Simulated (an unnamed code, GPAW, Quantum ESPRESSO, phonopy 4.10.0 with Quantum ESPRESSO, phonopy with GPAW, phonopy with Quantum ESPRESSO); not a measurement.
**NaSnI3 (Pm-3m): modes at Γ in several programs**

Is this structure of NaSnI3 (Pm-3m) stable at the zone centre, and do the programs agree?

Calculated with Quantum ESPRESSO 7.5; DFT PBE, plane waves, GBRV ultrasoft pseudopotentials (first level).

The structure was built from a prototype and need not be the compound's stable phase.

**1. The starting structure**

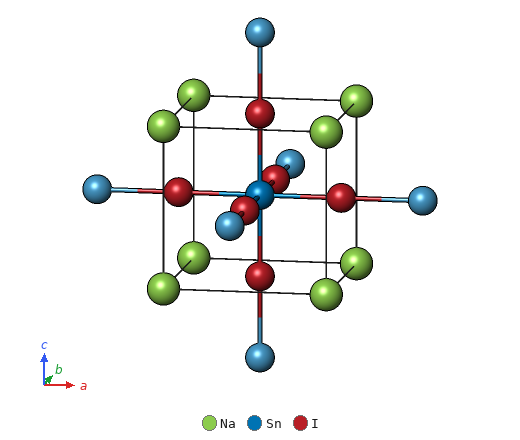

The starting structure, seen slightly off an axis (sodium green, tin blue, iodine red). Some periodic images of atoms are drawn too.

As a file:

```cif
data_structure
_symmetry_space_group_name_H-M 'P 1'
_symmetry_Int_Tables_number 1
_cell_length_a 6.4680
_cell_length_b 6.4680
_cell_length_c 6.4680
_cell_angle_alpha 90.000
_cell_angle_beta 90.000
_cell_angle_gamma 90.000
_cell_volume 270.59
loop_
_atom_site_label
_atom_site_type_symbol
_atom_site_fract_x
_atom_site_fract_y
_atom_site_fract_z
_atom_site_occupancy
Na1 Na 0.00000 0.00000 0.00000 1
Sn2 Sn 0.50000 0.50000 0.50000 1
I3 I 0.50000 0.50000 0.00000 1
I4 I 0.50000 0.00000 0.50000 1
I5 I 0.00000 0.50000 0.50000 1
```

**2. A probe with smearing**

A cheap run with smearing and empty bands tells whether the crystal has a gap, which sets the smearing width and the k meshes later on.

This step: DFT PBE, scalar-relativistic, plane waves, PAW; PAW set soft_1 (unnamed code).

Input file input.yaml:

```yaml
crystal:
  lattice:
    - [6.468, 0.0, 0.0]
    - [0.0, 6.468, 0.0]
    - [0.0, 0.0, 6.468]
  atoms:
    - { symbol: Na, position: [0.0, 0.0, 0.0] }
    - { symbol: Sn, position: [0.5, 0.5, 0.5] }
    - { symbol: I, position: [0.5, 0.5, 0.0] }
    - { symbol: I, position: [0.5, 0.0, 0.5] }
    - { symbol: I, position: [0.0, 0.5, 0.5] }
kpoints:
  mp_grid: { grid: [4, 4, 4] }
hamiltonian:
  xc: pbe
  pseudopotentials: { kind: paw, paw: { folder: soft_1 } }
scf:
  occupations: { method: gaussian, width: 0.1 }
output:
  forces: true
  stress: true
  eigenvalues: true
```

The run is started by

```
dft run input.yaml --threads 4 --pin off --max-ram 9216MiB --backend cpu --events-out ev --progress --plain --runs-dir out
```

Numbers of over 12 decimals in the logs are rounded to 6 here.

Output:

```text
Engine: dft, aarch64-unknown-linux-gnu
Pseudopotentials: kind: paw
Pseudopotential: Na, paw, valence charge 9, recommended cutoff 420 eV (normal), soft_1/Na.paw
Pseudopotential: Sn, paw, valence charge 14, recommended cutoff 420 eV (normal), soft_1/Sn.paw
Pseudopotential: I, paw, valence charge 17, recommended cutoff 420 eV (normal), soft_1/I.paw
Functional definition: PBE
  parameter kappa = 0.804
  parameter beta = 0.066725
  exchange = pbe_x(kappa = kappa, mu = beta*pi^2/3)
  correlation = pbe_c(beta = beta)
Crystal: 5 atoms, lattice volume = 270.589 Å³
Basis set: ecut = 420 eV, 5257 PW (Γ), exchange–correlation on 90×90×90 points (8 copies of the dense FFT grid, shifted against one another)
Bands: 45, of which v1, the nominal top of the filled ones, is band 37 counted from 1 (36 counted from 0)
Symmetry: 48 space group operations
Space group: Pm-3m (ITA 221), of the structure as read, at distance tolerance 6.5e-5 Å
[...]
--- Forces (eV/Å), atoms counted from 1 ---
  atom   1  Na    -0.00000000    -0.00000000     0.00000000
  atom   2  Sn    -0.00000000     0.00000000    -0.00000000
  atom   3  I      0.00000000     0.00000000    -0.00000000
  atom   4  I      0.00000000    -0.00000000    -0.00000000
  atom   5  I      0.00000000     0.00000000    -0.00000000
  max |Σ_I F_I| component: 1.56e-28 eV/Å
--- Stress (GPa, compression-positive) ---
       -1.297439       0.000000       0.000000
        0.000000      -1.297439       0.000000
        0.000000       0.000000      -1.297439
  P = ⅓ Tr σ = -1.2974 GPa (-12.974 kbar)
--- Band table (eV; the first three rows and the last of 10) ---
  k-point 0: bands = [... 33 lower, 1.0970, 1.1413, 1.1413, 1.1413, 4.0336, 7.1124, 7.1124, 7.1124, ... 3 higher]
  k-point 1: bands = [... 33 lower, 1.0495, 1.1166, 1.1285, 1.1285, 4.4216, 5.5916, 6.9146, 6.9175, ... 3 higher]
  k-point 2: bands = [... 33 lower, 1.0037, 1.1328, 1.1328, 1.4852, 4.0404, 5.0534, 6.1423, 6.8781, ... 3 higher]
  k-point 9: bands = [... 33 lower, 1.5619, 1.5619, 1.5619, 2.6550, 3.4562, 3.4562, 3.4562, 4.4398, ... 3 higher]
[key lines of the parts left out:]
SCF converged after 8 iterations
Free energy (F): -30052.760279 eV
Fermi energy:    3.048949 eV
```

Run time: 3.9 s. Hardware: 4 threads of Arm Neoverse V1, shared host; peak memory 0.62 GiB.

Worked out from the results:

- pressure: -1.297 GPa
- gap on the k-mesh: 0.8011 eV
- volume per atom: 54.12 Å³

A gap of 0.80 eV opens on this mesh, so the crystal is taken as an insulator; the start stands at -1.3 GPa.

**3. The level's own cell, Quantum ESPRESSO PBE**

A level has its own equilibrium cell, which is sought here; levels that aren't relaxed below take the first one's cell. Plane waves with GBRV ultrasoft potentials: the basis doesn't move with the atoms and converges with the cutoff.

This step: DFT PBE, plane waves, GBRV ultrasoft pseudopotentials (Quantum ESPRESSO 7.5).

Input file relax.py:

```python
import os
import numpy as np
from ase.io import read, write
from ase.calculators.espresso import Espresso, EspressoProfile
from ase.constraints import FixSymmetry
from ase.optimize import BFGS
from ase.filters import FrechetCellFilter

def calculator(label):
    return Espresso(profile=EspressoProfile(command='mpirun -n 4 pw.x -nk 4', pseudo_dir=os.path.abspath('pseudo')), directory=label,
                    pseudopotentials={'Na': 'Na.upf', 'Sn': 'Sn.upf', 'I': 'I.upf'}, kpts=(4, 4, 4),
                    input_data=dict(ecutwfc=61.0, ecutrho=366.0, occupations='smearing', smearing='gaussian', degauss=0.002, conv_thr=1e-10,
                                    mixing_beta=0.7, electron_maxstep=200, tprnfor=True, tstress=True))

atoms = read('POSCAR')
atoms.set_constraint(FixSymmetry(atoms, symprec=1e-3))
atoms.calc = calculator('relax')
opt = BFGS(FrechetCellFilter(atoms), trajectory='relax.traj')
if not opt.run(fmax=0.002, steps=80):
    raise RuntimeError('relaxation not converged')
print('cell', atoms.cell.cellpar().round(4), 'volume per atom', round(atoms.get_volume() / len(atoms), 4))
```

Input file POSCAR:

```
Na Sn I 
 1.0000000000000000
     6.4680000000000000    0.0000000000000000    0.0000000000000000
     0.0000000000000000    6.4680000000000000    0.0000000000000000
     0.0000000000000000    0.0000000000000000    6.4680000000000000
 Na  Sn  I  
   1   1   3
Direct
  0.0000000000000000  0.0000000000000000  0.0000000000000000
  0.5000000000000000  0.5000000000000000  0.5000000000000000
  0.5000000000000000  0.5000000000000000  0.0000000000000000
  0.5000000000000000  0.0000000000000000  0.5000000000000000
  0.0000000000000000  0.5000000000000000  0.5000000000000000
```

The run is started by

```
python relax.py
```

Output:

```text
[clock times left out]
Step          Energy          fmax
BFGS:    0    -6146.636722        0.441136
BFGS:    1    -6146.644882        0.427591
BFGS:    2    -6146.756221        0.077188
BFGS:    3    -6146.759369        0.010648
BFGS:    4    -6146.759432        0.000312
cell [ 6.2412  6.2412  6.2412 90.     90.     90.    ] volume per atom 48.6211
```

Hardware: 4 MPI ranks.

Relaxation path:

```csv
step,energy less that of the first step (eV),volume (Å³)
1,0.0000,270.59
2,-0.0082,269.57
3,-0.1195,239.24
4,-0.1226,243.64
5,-0.1227,243.11
```

```csv
"conventional cell, symmetrised",before,after,change
a (Å),6.468,6.241,-3.5 %
b (Å),6.468,6.241,-3.5 %
c (Å),6.468,6.241,-3.5 %
volume (Å³/atom),54.12,48.62,-10.2 %
```

The relaxed structure:

```xyz
5
Lattice="6.2412 0.0000 0.0000 0.0000 6.2412 0.0000 0.0000 0.0000 6.2412" Properties=species:S:1:pos:R:3 pbc="T T T"
Na    0.0000    0.0000    0.0000
Sn    3.1206    3.1206    3.1206
I     3.1206    3.1206    0.0000
I     3.1206    0.0000    3.1206
I     0.0000    3.1206    3.1206
```

Numbers from this step:

| Item | Value |
| --- | --- |
| volume per atom | 48.62 Å³ |

The cutoff is raised for this step, since the stress converges more slowly than the forces and a low one would shrink the cell.

**4. Displaced cells, Quantum ESPRESSO PBE (own cell)**

At the zone centre all cells move alike, so single atoms of the unit cell are moved, by 0.01 Å along the few directions that symmetry leaves unlike.

Input file forces.py:

```python
import os
import numpy as np
from ase.io import read, write
from ase.calculators.espresso import Espresso, EspressoProfile
from glob import glob

def calculator(label):
    return Espresso(profile=EspressoProfile(command='mpirun -n 4 pw.x -nk 4', pseudo_dir=os.path.abspath('pseudo')), directory=label,
                    pseudopotentials={'Na': 'Na.upf', 'Sn': 'Sn.upf', 'I': 'I.upf'}, kpts=(4, 4, 4),
                    input_data=dict(ecutwfc=45.0, ecutrho=270.0, occupations='smearing', smearing='gaussian', degauss=0.002, conv_thr=1e-10,
                                    mixing_beta=0.7, electron_maxstep=200, tprnfor=True, tstress=False))

forces = []
for name in sorted(glob('POSCAR-*')):
    atoms = read(name, format='vasp')
    atoms.calc = calculator(name.replace('POSCAR', 'disp'))
    forces.append(atoms.get_forces())
    print(name, 'energy', round(atoms.get_potential_energy(), 6), 'eV  largest force', round(float(abs(forces[-1]).max()), 5), 'eV/A', flush=True)
np.save('forces.npy', np.array(forces))
```

Input file POSCAR:

```
Na Sn I 
 1.0000000000000000
     6.2411553999999958    0.0000000000000000    0.0000000000000000
     0.0000000000000000    6.2411553999999958    0.0000000000000000
     0.0000000000000000    0.0000000000000000    6.2411553999999958
 Na  Sn  I  
   1   1   3
Direct
  0.0000000000000000  0.0000000000000000  0.0000000000000000
  0.4999999999999999  0.4999999999999999  0.4999999999999999
  0.4999999999999999  0.4999999999999999  0.0000000000000000
  0.4999999999999999  0.0000000000000000  0.4999999999999999
  0.0000000000000000  0.4999999999999999  0.4999999999999999
```

Input file displace.py:

```python
import phonopy
from phonopy.interface.calculator import read_crystal_structure, write_supercells_with_displacements

cell, info = read_crystal_structure('POSCAR', interface_mode='vasp')
ph = phonopy.Phonopy(cell, supercell_matrix=[1, 1, 1], primitive_matrix='P')
ph.generate_displacements(distance=0.01)
write_supercells_with_displacements('vasp', ph.supercell, ph.supercells_with_displacements)
ph.save('phonopy_disp.yaml')
print(len(ph.supercells_with_displacements), 'displaced supercells of', len(ph.supercell), 'atoms')
```

The run is started by

```
python displace.py
python forces.py
```

Output:

```text
POSCAR-001 energy -6146.640106 eV  largest force 0.00468 eV/A
POSCAR-002 energy -6146.640079 eV  largest force 0.00179 eV/A
POSCAR-003 energy -6146.640075 eV  largest force 0.00389 eV/A
```

The largest force components lie between 0.0018 and 0.0047 eV/Å; forces this small want a tight SCF. The forces are taken at 45 Ry, well under the cutoff of the relaxation, so they carry a larger basis error.

**5. From forces to phonons, Quantum ESPRESSO PBE (own cell)**

Forces over shifts give the constants, symmetry fills in the rest, and the drift of the forces is removed so that the acoustic modes vanish at Γ.

Input file phonons.py:

```python
import numpy as np
import phonopy

ph = phonopy.load('phonopy_disp.yaml', produce_fc=False, is_nac=False)
f = np.load('forces.npy')
ph.forces = f - f.mean(axis=1, keepdims=True)
ph.produce_force_constants()
ph.symmetrize_force_constants()
ph.run_qpoints([[0, 0, 0]])
print('THz', np.round(ph.qpoints.frequencies[0], 3))
ph.set_irreps([0, 0, 0], degeneracy_tolerance=0.05)
ph.show_irreps()
```

The run is started by

```
python phonons.py
```

Output:

```text
THz [-2.365 -2.365 -2.365 -0.778 -0.778 -0.778 -0.057 -0.057 -0.057 -0.
  0.     0.     1.182  1.182  1.182]

-------------------------------
  Irreducible representations
-------------------------------
q-point: [0. 0. 0.]
Point group: m-3m
Point group at q-point: m-3m

Original rotation matrices:

     1         2         3         4         5         6
 --------  --------  --------  --------  --------  --------
  1  0  0  -1  0  0   0 -1  0   0  1  0  -1  0  0   1  0  0
  0  1  0   0 -1  0   1  0  0  -1  0  0   0 -1  0   0  1  0
  0  0  1   0  0 -1   0  0  1   0  0 -1   0  0  1   0  0 -1

     7         8         9        10        11        12
 --------  --------  --------  --------  --------  --------
  0  1  0   0 -1  0   1  0  0  -1  0  0   0 -1  0   0  1  0
 -1  0  0   1  0  0   0 -1  0   0  1  0  -1  0  0   1  0  0
  0  0  1   0  0 -1   0  0 -1   0  0  1   0  0 -1   0  0  1

    13        14        15        16        17        18
 --------  --------  --------  --------  --------  --------
 -1  0  0   1  0  0   0  1  0   0 -1  0   0  0  1   0  0 -1
  0  1  0   0 -1  0   1  0  0  -1  0  0   1  0  0  -1  0  0
  0  0 -1   0  0  1   0  0 -1   0  0  1   0  1  0   0 -1  0

    19        20        21        22        23        24
 --------  --------  --------  --------  --------  --------
  0  0  1   0  0 -1   0  0  1   0  0 -1   0  0  1   0  0 -1
  0 -1  0   0  1  0  -1  0  0   1  0  0   0  1  0   0 -1  0
  1  0  0  -1  0  0   0 -1  0   0  1  0  -1  0  0   1  0  0

    25        26        27        28        29        30
 --------  --------  --------  --------  --------  --------
  0  0 -1   0  0  1   0  0 -1   0  0  1   0  0 -1   0  0  1
  1  0  0  -1  0  0   0 -1  0   0  1  0  -1  0  0   1  0  0
  0 -1  0   0  1  0  -1  0  0   1  0  0   0  1  0   0 -1  0

    31        32        33        34        35        36
 --------  --------  --------  --------  --------  --------
  0  0 -1   0  0  1   0  1  0   0 -1  0   1  0  0  -1  0  0
[...]
37        38        39        40        41        42
 --------  --------  --------  --------  --------  --------
[...]
43        44        45        46        47        48
 --------  --------  --------  --------  --------  --------
[...]
Transformation matrix:

 1.000  0.000  0.000
 0.000  1.000  0.000
 0.000  0.000  1.000

Rotation matrices after transformation matrix:

     E         i        C4        S4       C4^2       sgh
 --------  --------  --------  --------  --------  --------
[...]
C4        S4       C4^2       sgh       C2        sgd
 --------  --------  --------  --------  --------  --------
[...]
C4^2       sgh       C2        sgd       C3        S6
 --------  --------  --------  --------  --------  --------
[...]
C2        sgd       C3        S6        C4        S4
 --------  --------  --------  --------  --------  --------
[...]
C3        S6        C2        sgd       C3        S6
 --------  --------  --------  --------  --------  --------
[...]
C4        S4        C3        S6        C4        S4
 --------  --------  --------  --------  --------  --------
[...]
0  1  0   0 -1  0   0  0  1   0  0 -1   0  0  1   0  0 -1
  1  0  0  -1  0  0   1  0  0  -1  0  0   0 -1  0   0  1  0

    C3        S6        C2        sgd       C3        S6
 --------  --------  --------  --------  --------  --------
  0 -1  0   0  1  0  -1  0  0   1  0  0   0 -1  0   0  1  0
  0  0  1   0  0 -1   0  0  1   0  0 -1   0  0 -1   0  0  1
 -1  0  0   1  0  0   0  1  0   0 -1  0   1  0  0  -1  0  0

    C2        sgd       C3        S6        C4        S4
 --------  --------  --------  --------  --------  --------
 -1  0  0   1  0  0   0  1  0   0 -1  0   1  0  0  -1  0  0
  0  0 -1   0  0  1   0  0 -1   0  0  1   0  0 -1   0  0  1
  0 -1  0   0  1  0  -1  0  0   1  0  0   0  1  0   0 -1  0

Character table:

  1 (  -2.365): T1u
    ( 3,   0.0) ( 3, 180.0) ( 1,   0.0) ( 1, 180.0) ( 1, 180.0) ( 1,   0.0)
    ( 1,   0.0) ( 1, 180.0) ( 1, 180.0) ( 1,   0.0) ( 1, 180.0) ( 1,   0.0)
    ( 1, 180.0) ( 1,   0.0) ( 1, 180.0) ( 1,   0.0) ( 0,   0.0) ( 0,   0.0)
    ( 1, 180.0) ( 1,   0.0) ( 0,   0.0) ( 0,   0.0) ( 1,   0.0) ( 1, 180.0)
    ( 0,   0.0) ( 0,   0.0) ( 1, 180.0) ( 1,   0.0) ( 0,   0.0) ( 0,   0.0)
    ( 1,   0.0) ( 1, 180.0) ( 0,   0.0) ( 0,   0.0) ( 1,   0.0) ( 1, 180.0)
    ( 0,   0.0) ( 0,   0.0) ( 1, 180.0) ( 1,   0.0) ( 0,   0.0) ( 0,   0.0)
    ( 1, 180.0) ( 1,   0.0) ( 0,   0.0) ( 0,   0.0) ( 1,   0.0) ( 1, 180.0)

  4 (  -0.778): T2u
    ( 3,   0.0) ( 3, 180.0) ( 1, 180.0) ( 1,   0.0) ( 1, 180.0) ( 1,   0.0)
    ( 1, 180.0) ( 1,   0.0) ( 1, 180.0) ( 1,   0.0) ( 1,   0.0) ( 1, 180.0)
    ( 1, 180.0) ( 1,   0.0) ( 1,   0.0) ( 1, 180.0) ( 0,   0.0) ( 0,   0.0)
    ( 1,   0.0) ( 1, 180.0) ( 0,   0.0) ( 0,   0.0) ( 1, 180.0) ( 1,   0.0)
    ( 0,   0.0) ( 0,   0.0) ( 1,   0.0) ( 1, 180.0) ( 0,   0.0) ( 0,   0.0)
    ( 1, 180.0) ( 1,   0.0) ( 0,   0.0) ( 0,   0.0) ( 1, 180.0) ( 1,   0.0)
    ( 0,   0.0) ( 0,   0.0) ( 1,   0.0) ( 1, 180.0) ( 0,   0.0) ( 0,   0.0)
    ( 1,   0.0) ( 1, 180.0) ( 0,   0.0) ( 0,   0.0) ( 1, 180.0) ( 1,   0.0)

  7 (  -0.057): T1u
[...]
10 (  -0.000): T1u
[...]
13 (   1.182): T1u
    ( 3,   0.0) ( 3, 180.0) ( 1,   0.0) ( 1, 180.0) ( 1, 180.0) ( 1,   0.0)
    ( 1,   0.0) ( 1, 180.0) ( 1, 180.0) ( 1,   0.0) ( 1, 180.0) ( 1,   0.0)
    ( 1, 180.0) ( 1,   0.0) ( 1, 180.0) ( 1,   0.0) ( 0,   0.0) ( 0,   0.0)
    ( 1, 180.0) ( 1,   0.0) ( 0,   0.0) ( 0,   0.0) ( 1,   0.0) ( 1, 180.0)
    ( 0,   0.0) ( 0,   0.0) ( 1, 180.0) ( 1,   0.0) ( 0,   0.0) ( 0,   0.0)
    ( 1,   0.0) ( 1, 180.0) ( 0,   0.0) ( 0,   0.0) ( 1,   0.0) ( 1, 180.0)
    ( 0,   0.0) ( 0,   0.0) ( 1, 180.0) ( 1,   0.0) ( 0,   0.0) ( 0,   0.0)
    ( 1, 180.0) ( 1,   0.0) ( 0,   0.0) ( 0,   0.0) ( 1,   0.0) ( 1, 180.0)
```

Worked out from the results:

```
highest optical zone-centre mode (no LO-TO term) : 39.42 cm⁻¹
lowest optical zone-centre mode                  : -78.9 cm⁻¹
```

No LO-TO term; unit eigenvectors of the mass-weighted matrix. The modes at Γ (shares of kinetic energy by element, %) (negative means imaginary):

```csv
mode,frequency (cm⁻¹),symmetry,Na %,Sn %,I %
1,-78.9,T1u,89,0,11
2,-78.9,T1u,89,0,11
3,-78.9,T1u,89,0,11
4,-25.9,T2u,0,0,100
5,-25.9,T2u,0,0,100
6,-25.9,T2u,0,0,100
7,-1.9,T1u,5,68,26
8,-1.9,T1u,5,68,26
9,-1.9,T1u,5,68,26
10,0.0,T1u,4,23,73
11,0.0,T1u,4,23,73
12,0.0,T1u,4,23,73
13,39.4,T1u,1,9,90
14,39.4,T1u,1,9,90
15,39.4,T1u,1,9,90
```

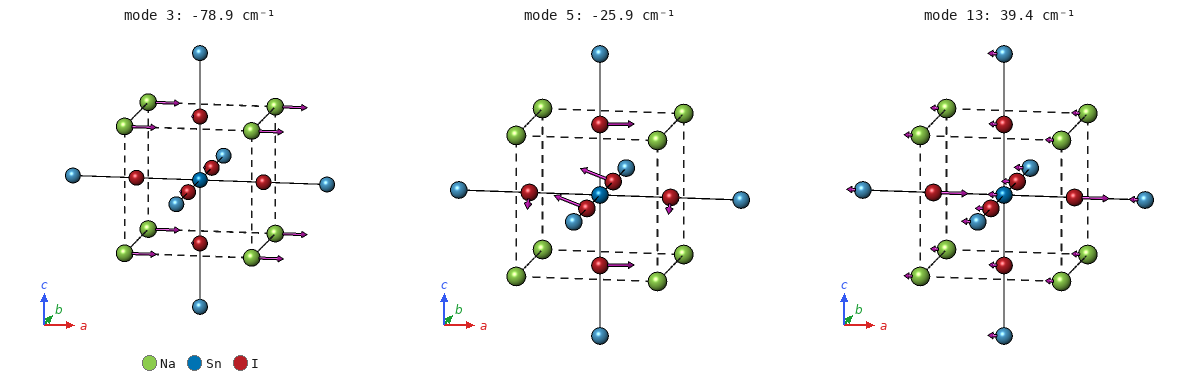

Displacement patterns of modes 3, 5 and 13 at Γ; arrows are exaggerated. Some periodic images of atoms are drawn too.

The lowest optical mode at Γ is imaginary, 79i cm⁻¹.

**6. Forces on displaced atoms, GPAW PBE szp(dzp)**

Atomic orbitals (szp(dzp)) on a grid make a smaller and less complete basis than plane waves.

This step: DFT PBE, scalar-relativistic, numerical atomic orbitals (szp(dzp)), GPAW PAW setups (GPAW 26.7.0).

Input file forces.py:

```python
import os
import numpy as np
from ase.io import read, write
from gpaw import GPAW, FermiDirac
from glob import glob
from ase.parallel import parprint, world

def calculator(label):
    return GPAW(mode='lcao', basis='szp(dzp)', h=0.14, xc='PBE', kpts={'size': (4, 4, 4), 'gamma': True},
                occupations=FermiDirac(0.01), convergence={'density': 1e-7}, maxiter=200, txt=label + '.txt')

forces = []
for name in sorted(glob('POSCAR-*')):
    atoms = read(name, format='vasp')
    atoms.calc = calculator(name.replace('POSCAR', 'disp'))
    forces.append(atoms.get_forces())
    parprint(name, 'energy', round(atoms.get_potential_energy(), 6), 'eV  largest force', round(float(abs(forces[-1]).max()), 5), 'eV/A', flush=True)
if world.rank == 0:
    np.save('forces.npy', np.array(forces))
```

POSCAR is that of step 4.

displace.py is that of step 4.

The run is started by

```
python displace.py
mpirun -n 4 gpaw python forces.py
```

Output:

```text
POSCAR-001 energy -11.28421 eV  largest force 0.00596 eV/A
POSCAR-002 energy -11.284134 eV  largest force 0.00903 eV/A
POSCAR-003 energy -11.284208 eV  largest force 0.00923 eV/A
```

Hardware: 4 MPI ranks.

Worked out from the results:

- net force left over, by displaced cell: 7.60e-4, 0.00376, 0.00615 eV/Å

The largest force components lie between 0.0060 and 0.0092 eV/Å. The forces don't sum to zero: up to 0.0062 eV/Å is left over, a ripple of the grid that the frequencies inherit.

(Part 1 of 2 ends here.)

[Host names and launcher messages were left out of these logs when they were recorded.]

[Logs are printed without paths, hosts, clocks, repeated set-up lines and the standing remarks that a program may print on its own settings, such as how far it seeks lower states.]

[Hosts, paths, dates, database ids (printed as entryN), source tags and the programs' standing remarks are cut or masked in the printed files.]
